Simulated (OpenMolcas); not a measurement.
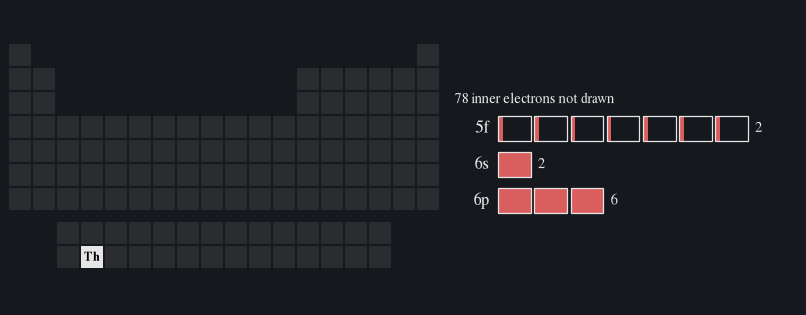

Left, the place of thorium in the periodic table; right, the outer shells of the leading configuration of the lowest level: a box for each of the 2l + 1 orbitals, shaded by the share of the shell that is filled, with the electron count at the right.

Multiconfigurational calculation: Th²⁺ (part 1 of 2)

- system: Th²⁺.
- method: state-averaged CASSCF, active space 2 electrons in the shell 5f, basis ANO-RCC-VQZP, DKH2 scalar Hamiltonian, spin-orbit coupling by RASSI with atomic mean-field integrals (OpenMolcas)

Input file:
```
&GATEWAY
Coord
1

Th 0.0 0.0 0.0
Basis=ANO-RCC-VQZP
Group=XYZ
NoMove
AngMom=0.0 0.0 0.0
AMFI
&SEWARD
&RASSCF
FileOrb=start.orb
Symmetry=1
Spin=3
nActEl=2 0 0
Inactive=21 22
Ras2=0 7
CIRoot=21 21 1
SDav=21
CIMx=300
Iter=120 100
PrWF=0.3
OrbListing=Nothing
MaxOrb=0
Atom
>>> COPY $Project.JobIph JOB001
&RASSCF
FileOrb=start.orb
Symmetry=1
Spin=1
nActEl=2 0 0
Inactive=21 22
Ras2=0 7
CIRoot=28 28 1
SDav=28
CIMx=300
Iter=120 100
PrWF=0.3
OrbListing=Nothing
MaxOrb=0
Atom
>>> COPY $Project.JobIph JOB002
&RASSI
NrOfJobIphs=2 21 28
1 2 3 4 5 6 7 8 9 10 11 12 13 14 15 16 17 18 19 20 21
1 2 3 4 5 6 7 8 9 10 11 12 13 14 15 16 17 18 19 20 21 22 23 24 25 26 27
28
IphNames
JOB001
JOB002
EJob
SpinOrbit
DIPRint=1.0
SOCoupling=1000.0
Subsets=2
MEES
Property=10
'ANGMOM' 1 'ANGMOM' 2 'ANGMOM' 3 'MLTPL  1' 1 'MLTPL  1' 2 'MLTPL  1' 3
'AMFI' 1 'AMFI' 2 'AMFI' 3 'MLTPL  2' 6
SOProperty=3
'ANGMOM' 1 'ANGMOM' 2 'ANGMOM' 3
```

The file start.orb holds starting orbitals from an earlier step. A driver script formed the levels outside the program, from RASSI's spin-orbit matrix and the active-space energies, averaged over the components of each term or state.

Hardware: 1 thread of Arm Neoverse V1, 24 GiB of memory available, shared host.

Launched with:
```bash
OMP_NUM_THREADS=1 MOLCAS_MEM=2252 MOLCAS_PROJECT=a pymolcas a.inp > a.log  # once for each step of the input, in one work folder
```

Output (extracts):
```
--- SEWARD ---
Basis set label: TH.ANO-RCC...10S9P7D5F3G2H.

      Electronic valence basis set:
      ------------------
      Associated Effective Charge  90.000000 au
      Associated Actual Charge     90.000000 au
      Nuclear Model: Point charge

      Shell  nPrim  nBasis  Cartesian Spherical Contaminant
         s      27      10        X
         p      24       9        X
         d      18       7                 X
         f      14       5                 X
         g       6       3                 X
         h       3       2                 X
                  Relativistic Douglas-Kroll-Hess integrals:
                    - DKH order of Hamiltonian: 2
                    - DKH order of Properties : 0
                  Atomic mean-field integrals
--- RASSCF ---
Wave function specifications:
      -----------------------------

      Number of closed shell electrons          86
      Number of electrons in active shells       2
      Max number of holes in RAS1 space          0
      Max nr of electrons in RAS3 space          0
      Number of inactive orbitals               43
      Number of active orbitals                  7
      Number of secondary orbitals             106
      Spin quantum number                      1.0
      State symmetry                             1
Orbital specifications:
      -----------------------

      Symmetry species                           1   2
                                                ag  au
      Frozen orbitals                            0   0
      Inactive orbitals                         21  22
      Active orbitals                            0   7
      RAS1 orbitals                              0   0
      RAS2 orbitals                              0   7
      RAS3 orbitals                              0   0
      Secondary orbitals                        51  55
      Deleted orbitals                           0   0
      Number of basis functions                 72  84
      Number of CSFs                            21
      Number of root(s) required                21
      Iter CI   SX   CI       RASSCF       Energy    max ROT     max BLB   max BLB  Level Ln srch  Step   QN
          iter iter root      energy       change     param      element    value   shift minimum  type update
 Nr of preliminary CI iterations:   1
      Total energies have been shifted. Add               -26000.00 au
        1   1   12    0  -419.62376018    0.00E+00   2.11E-01*  23  49 2 -7.09E-02*  0.00   0.00    SX    NO
        2   1   13    0  -419.79023258   -1.66E-01*  2.78E-02   21  34 2  1.05E-01*  0.00   0.00    SX    NO
        3   1   12    0  -419.80589651   -1.57E-02* -1.33E-01*  17  32 1 -3.74E-02*  0.00   0.00    SX    NO
        4   1   13    0  -419.80453626    1.36E-03*  2.72E-01*  21  34 2  4.51E-02*  0.00   0.00    SX    NO
        5   1   12    0  -419.75850123    4.60E-02*  7.52E-02   22  35 2 -8.19E-02*  0.00   0.29    LS   YES
        6   1   12    0  -419.79262576   -3.41E-02* -1.01E-01*  22  35 2 -4.31E-02*  0.00   2.50    QN   YES
        7   1   12    0  -419.81184522   -1.92E-02* -4.69E-02   17  32 1 -1.39E-02*  0.00   1.32    QN   YES
        8   1   11    0  -419.81296257   -1.12E-03*  2.00E-02   22  35 2  2.30E-03*  0.00   0.71    QN   YES
        9   1   11    0  -419.81318700   -2.24E-04* -3.57E-03   14  60 2  8.41E-04*  0.00   0.78    QN   YES
       10   1   10    0  -419.81320744   -2.04E-05* -9.03E-04   17  32 1 -3.43E-04*  0.00   1.12    QN   YES
       11   1    9    0  -419.81320824   -7.98E-07* -1.15E-04   18  33 1  1.20E-04*  0.00   0.82    QN   YES
       12   1    6    0  -419.81320829   -4.97E-08* -2.06E-06   15  61 2 -2.87E-06   0.00   0.99    QN   YES
       13   1    3    0  -419.81320829    1.82E-11   1.54E-07   21  22 1 -4.28E-07   0.00   0.20    QN   YES
      Convergence after 13 iterations
       14   1    3    0  -419.81320829   -3.64E-12   1.54E-07   21  22 1 -1.54E-07   0.00   0.20    QN   YES
      Natural orbitals and occupation numbers for root  1
      sym 2:   0.000000   0.457020   0.539556   0.539556   0.457020   0.003424   0.003424
      Natural orbitals and occupation numbers for root  2
      sym 2:   0.001417   0.525883   0.472699   0.472699   0.525883  -0.000000   0.001417
      Natural orbitals and occupation numbers for root  3
      sym 2:   0.528927   0.000000   0.528927   0.001783   0.469290   0.469290   0.001783
::    RASSCF root number  1 Total energy: -26419.82824956
::    RASSCF root number  2 Total energy: -26419.82824956
::    RASSCF root number  3 Total energy: -26419.82824956
::    RASSCF root number  4 Total energy: -26419.82824956
::    RASSCF root number  5 Total energy: -26419.82824956
::    RASSCF root number  6 Total energy: -26419.82824956
::    RASSCF root number  7 Total energy: -26419.82824956
::    RASSCF root number  8 Total energy: -26419.82824956
::    RASSCF root number  9 Total energy: -26419.82824956
::    RASSCF root number 10 Total energy: -26419.82824956
::    RASSCF root number 11 Total energy: -26419.82824956
::    RASSCF root number 12 Total energy: -26419.81320829
::    RASSCF root number 13 Total energy: -26419.81320829
::    RASSCF root number 14 Total energy: -26419.81320829
::    RASSCF root number 15 Total energy: -26419.81320829
::    RASSCF root number 16 Total energy: -26419.81320829
::    RASSCF root number 17 Total energy: -26419.81320829
::    RASSCF root number 18 Total energy: -26419.81320829
::    RASSCF root number 19 Total energy: -26419.75805699
::    RASSCF root number 20 Total energy: -26419.75805699
::    RASSCF root number 21 Total energy: -26419.75805699
--- RASSCF ---
Wave function specifications:
      -----------------------------

      Number of closed shell electrons          86
      Number of electrons in active shells       2
      Max number of holes in RAS1 space          0
      Max nr of electrons in RAS3 space          0
      Number of inactive orbitals               43
      Number of active orbitals                  7
      Number of secondary orbitals             106
      Spin quantum number                      0.0
      State symmetry                             1
Orbital specifications:
      -----------------------

      Symmetry species                           1   2
                                                ag  au
      Frozen orbitals                            0   0
      Inactive orbitals                         21  22
      Active orbitals                            0   7
      RAS1 orbitals                              0   0
      RAS2 orbitals                              0   7
      RAS3 orbitals                              0   0
      Secondary orbitals                        51  55
      Deleted orbitals                           0   0
      Number of basis functions                 72  84
      Number of CSFs                            28
      Number of root(s) required                28
      Iter CI   SX   CI       RASSCF       Energy    max ROT     max BLB   max BLB  Level Ln srch  Step   QN
          iter iter root      energy       change     param      element    value   shift minimum  type update
 Nr of preliminary CI iterations:   1
      Total energies have been shifted. Add               -26000.00 au
        1   1    7    0  -419.77745116    0.00E+00  -4.62E-02   24  43 2 -2.54E-03*  0.00   0.00    SX    NO
        2   1   12    0  -419.77692861    5.23E-04*  6.38E-02   20  33 2 -1.30E-02*  0.00   0.00    SX    NO
        3   1   12    0  -419.77580654    1.12E-03* -1.17E-01*  20  33 2  1.78E-02*  0.00   0.00    SX    NO
        4   1   12    0  -419.76848154    7.33E-03*  1.52E-01*  20  33 2 -3.53E-02*  0.00   0.00    SX    NO
        5   1   13    0  -419.76789305    5.88E-04* -8.15E-02   20  33 2  4.64E-02*  0.00   0.48    SX   YES
        6   1   12    0  -419.77772814   -9.84E-03*  7.15E-03   20  33 2  9.57E-03*  0.00   1.00    QN   YES
        7   1   10    0  -419.77793997   -2.12E-04* -2.08E-03   18  34 1 -3.59E-03*  0.00   0.78    QN   YES
        8   1   11    0  -419.77797807   -3.81E-05* -6.01E-04   18  34 1 -5.74E-04*  0.00   1.11    QN   YES
        9   1    9    0  -419.77798035   -2.28E-06* -7.10E-04   20  33 2 -2.02E-04*  0.00   1.60    QN   YES
       10   1    9    0  -419.77798127   -9.23E-07*  2.02E-04   20  33 2 -1.03E-04*  0.00   1.23    QN   YES
       11   1    9    0  -419.77798138   -1.04E-07* -3.29E-05   21  22 1  3.14E-05   0.00   1.20    QN   YES
       12   1    7    0  -419.77798138   -6.26E-09   3.86E-06   21  22 1  3.40E-06   0.00   1.07    QN   YES
      Convergence after 12 iterations
       13   1    7    0  -419.77798138   -6.18E-11   3.86E-06   15  25 1  3.66E-07   0.00   1.07    QN   YES
      Natural orbitals and occupation numbers for root  1
      sym 2:   0.823559   0.000286   0.719806   0.007926   0.226073   0.027202   0.195148
      Natural orbitals and occupation numbers for root  2
      sym 2:   0.099044   0.028421   0.513134   0.821545   0.274167   0.066095   0.197594
      Natural orbitals and occupation numbers for root  3
      sym 2:   0.031321   0.011677   0.218731   0.083759   0.240311   0.684480   0.729721
::    RASSCF root number  1 Total energy: -26419.81035835
::    RASSCF root number  2 Total energy: -26419.81035835
::    RASSCF root number  3 Total energy: -26419.81035835
::    RASSCF root number  4 Total energy: -26419.81035835
::    RASSCF root number  5 Total energy: -26419.81035835
::    RASSCF root number  6 Total energy: -26419.81035835
::    RASSCF root number  7 Total energy: -26419.81035835
::    RASSCF root number  8 Total energy: -26419.81035835
::    RASSCF root number  9 Total energy: -26419.81035835
::    RASSCF root number 10 Total energy: -26419.77549018
::    RASSCF root number 11 Total energy: -26419.77549018
::    RASSCF root number 12 Total energy: -26419.77549018
::    RASSCF root number 13 Total energy: -26419.77549018
::    RASSCF root number 14 Total energy: -26419.77549018
::    RASSCF root number 15 Total energy: -26419.76453051
::    RASSCF root number 16 Total energy: -26419.76453051
::    RASSCF root number 17 Total energy: -26419.76453051
::    RASSCF root number 18 Total energy: -26419.76453051
::    RASSCF root number 19 Total energy: -26419.76453051
::    RASSCF root number 20 Total energy: -26419.76453051
::    RASSCF root number 21 Total energy: -26419.76453051
::    RASSCF root number 22 Total energy: -26419.76453051
::    RASSCF root number 23 Total energy: -26419.76453051
::    RASSCF root number 24 Total energy: -26419.76453051
::    RASSCF root number 25 Total energy: -26419.76453051
::    RASSCF root number 26 Total energy: -26419.76453051
::    RASSCF root number 27 Total energy: -26419.76453051
::    RASSCF root number 28 Total energy: -26419.67390606
```

(Continued in part 2.) Outcome of the run: converged.

The OpenMolcas run behind this took 31 s of wall time on one thread of Arm Neoverse V1. The machine was shared with other jobs, which can slow a run.
